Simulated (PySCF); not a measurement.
**C$_{3}$H$_{6}$OSi: density, localisation and related maps**

Input

```
{"job": {"kind": "uv", "xc": "CAM-B3LYP", "basis": "def2-SVPD", "nstates": 8, "ntriplets": 3}, "charge": 0, "multiplicity": 1}
O      2.970324    -0.377669     0.820069
C      1.990092    -0.235225     0.128433
Si     0.242529    -0.052012     0.809043
C     -1.126189    -0.622811    -0.370156
C     -0.949512     0.888284    -0.324662
H      2.102856    -0.210400    -0.976998
H      0.053396    -0.076661     2.245327
H     -2.042891    -1.005112     0.052778
H     -0.883679    -1.109208    -1.303994
H     -0.593205     1.358585    -1.229944
H     -1.758297     1.444900     0.124139
```

Command:

```sh
OMP_NUM_THREADS=1 python probes_run.py task.json out
```

Geometry: GFN2-xTB.

All numbers below come from CAM-B3LYP/def2-SVPD, SCF density, gas phase in PySCF 2.14.0.

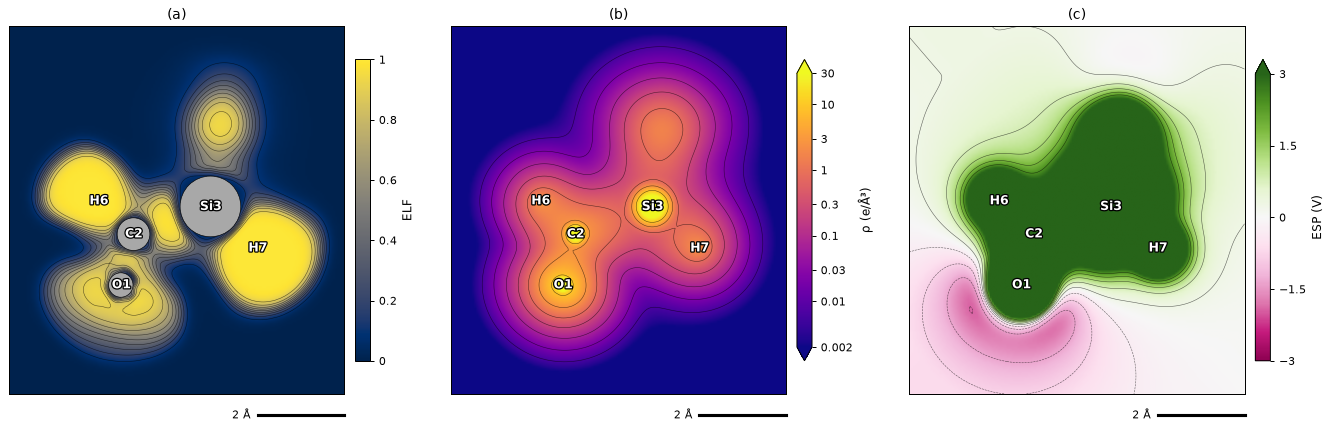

Figure 1. (a) ELF; (b) electron density; (c) molecular electrostatic potential on the plane of atoms C2, Si3 and H7. Grey discs cover the atomic cores in the ELF map.

**What does the map show?**

- Atoms in the plane: O, C, Si and H.
- C–O (1.21 Å): the density is about 3.3 e/Å³ at the midpoint; the ELF peaks at about 0.85 between the atoms (a short, multiple covalent bond).
- C–Si (1.88 Å): ρ is about 0.98 e/Å³ halfway; the ELF peaks at about 1 between the atoms; localised, covalent bonding.
- Si–H (1.45 Å): ρ is about 0.82 e/Å³ halfway; the ELF climbs to about 1 towards the hydrogen, as it does in any bond to H.
- The ELF also peaks beside O1, away from the bonds: lone-pair regions.
- In this plane, outside the dense part of the molecule, the potential is most negative (−1.9 V) near O1.

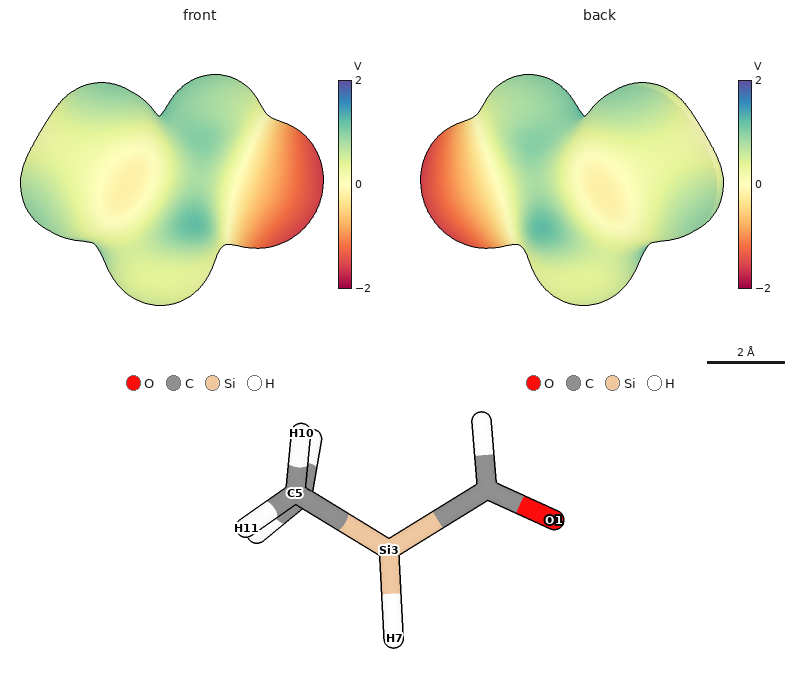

Figure 2. The molecular electrostatic potential painted on the density surface at 0.002 e/bohr³, seen from the front and from behind; red is negative and blue positive. The bare structure is drawn below in the same view.

**Which sites attract a positive test charge, and which a negative one?**

A positive charge is drawn to the negative regions and a negative charge to the positive ones. The most negative region (about −1.6 V) lies over O1, the most positive (about +1.2 V) over the C, H and Si atoms. O1 is a likely acceptor of a hydrogen bond.

**How polar is the molecule by this calculation?**

Its dipole moment is 2.77 D.

The TDDFT CAM-B3LYP/def2-SVPD run behind this (11 atoms in its input) took 24 s of wall time on one thread of Arm Neoverse V1, with a peak memory of 0.67 GiB. The host was shared with other jobs, which can slow a run.
